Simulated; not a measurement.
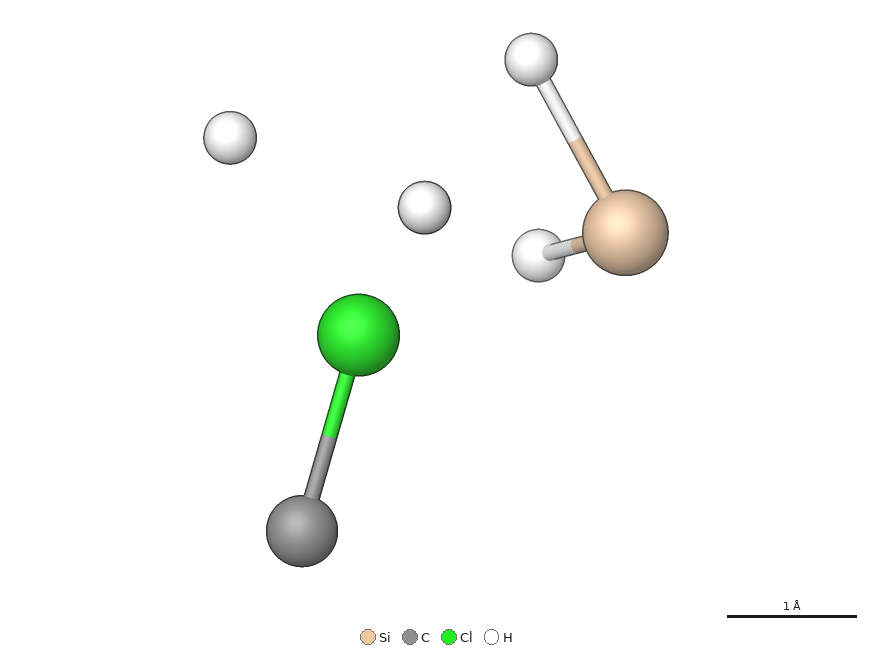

The structure as it stands in the input.

The calculation was set up as follows.

```yaml
crystal:
  periodic: [false, false, false]
  atoms:
    - {symbol: Si, position_ang: [-0.507381, 0.120892, -1.533083]}
    - {symbol: C, position_ang: [0.837613, -2.054491, 0.909927]}
    - {symbol: Cl, position_ang: [0.575010, -0.517510, 0.580356]}
    - {symbol: H, position_ang: [-1.832417, -0.502579, -1.003629]}
    - {symbol: H, position_ang: [-0.727218, 1.411419, -0.701575]}
    - {symbol: H, position_ang: [1.793865, 0.911853, 0.275390]}
    - {symbol: H, position_ang: [-0.061575, 0.827604, 1.654384]}
basis:
  gaussian: {orbitals: def2-TZVPD}
total_charge: -1
hamiltonian: {xc: pbe0, dispersion: d4}
relax: {f_tol: 0.005, max_steps: 200}
```

It was started with:

```sh
dft run in.yaml --threads 2 --pin off --events-out ev --progress --plain --max-ram 4352MiB
```

Output (its end):

```
982 factors; their error is unknown
mean field -21484.35158969 eV, -789.5353583045 hartree, gradient 1.8e-5 eV, S^2 0.000000; 1 other end points of the search recorded, 0 dependent functions left out
the calculation of the forces begins
reference -21484.35163203 eV, -789.5353598604 hartree; 21, 21 occupied and 141, 141 virtual orbitals, 982 factors
Total energy: -21484.54000763 eV, -789.5422825361 hartree
Atom 0 at    -0.461245     0.175905    -1.467643 Å, force    -0.000245     0.001449     0.002747 eV/Å
Atom 1 at     0.764486    -1.960644     1.006785 Å, force    -0.001031     0.000501    -0.001958 eV/Å
Atom 2 at     0.530475    -0.500582     0.576072 Å, force     0.004707    -0.003866     0.004432 eV/Å
Atom 3 at    -1.759892    -0.513253    -1.005691 Å, force    -0.000811    -0.000705    -0.001076 eV/Å
Atom 4 at    -0.730716     1.409707    -0.600418 Å, force    -0.000897     0.001183    -0.001485 eV/Å
Atom 5 at     1.699078     0.931345     0.225536 Å, force     0.000296    -0.000220    -0.001166 eV/Å
Atom 6 at     0.035711     0.654710     1.447129 Å, force    -0.002019     0.001658    -0.001494 eV/Å
Dipole moment:    -0.491771     0.107417    -0.147209 e Å
```

The PBE0-D4/def2-TZVPD run behind this (7 atoms in its input) took 61 s (wall time) on 2 threads of Arm Neoverse V1. The host was shared, so the time is rough. The program was a development build.
